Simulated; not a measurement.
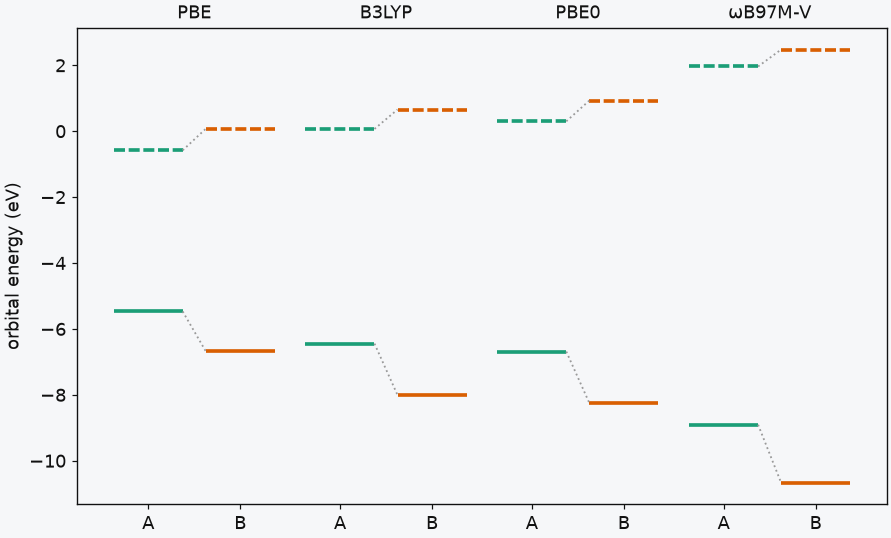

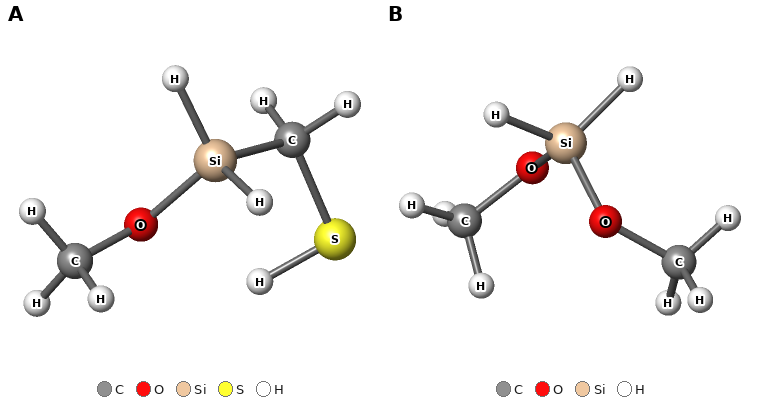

One change: A, C₂H₈OSSi (SMILES CO[SiH2]CS), becomes B, C₂H₈O₂Si (SMILES CO[SiH2]OC). CH₃S (bound through C) on Si is replaced by CH₃O (bound through O). HOMO (solid) and LUMO (dashed) computed in def2-TZVPP at PBE0-D4/def2-TZVP geometries, both minima by their frequencies, gas phase. Empty levels above zero depend strongly on the basis.

Q: What does the change do to HOMO and LUMO?

A: PBE: the HOMO falls by 1.21 eV, the LUMO rises by 0.65 eV, and the separation goes from 4.89 to 6.75 eV. B3LYP: the HOMO falls by 1.56 eV, the LUMO rises by 0.59 eV, and the separation goes from 6.51 to 8.66 eV. PBE0: the HOMO falls by 1.56 eV, the LUMO rises by 0.63 eV, and the separation goes from 6.99 to 9.18 eV. ωB97M-V: the HOMO falls by 1.76 eV, the LUMO rises by 0.51 eV, and the separation goes from 10.87 to 13.15 eV.

Q: Do the functionals agree on the effect?

A: They agree on the direction for both levels; the HOMO shift lies between −1.76 and −1.21 eV and the LUMO shift between 0.51 and 0.65 eV, while the separations themselves differ by up to 6.4 eV between functionals.

Caveats: one conformer of each flexible molecule.
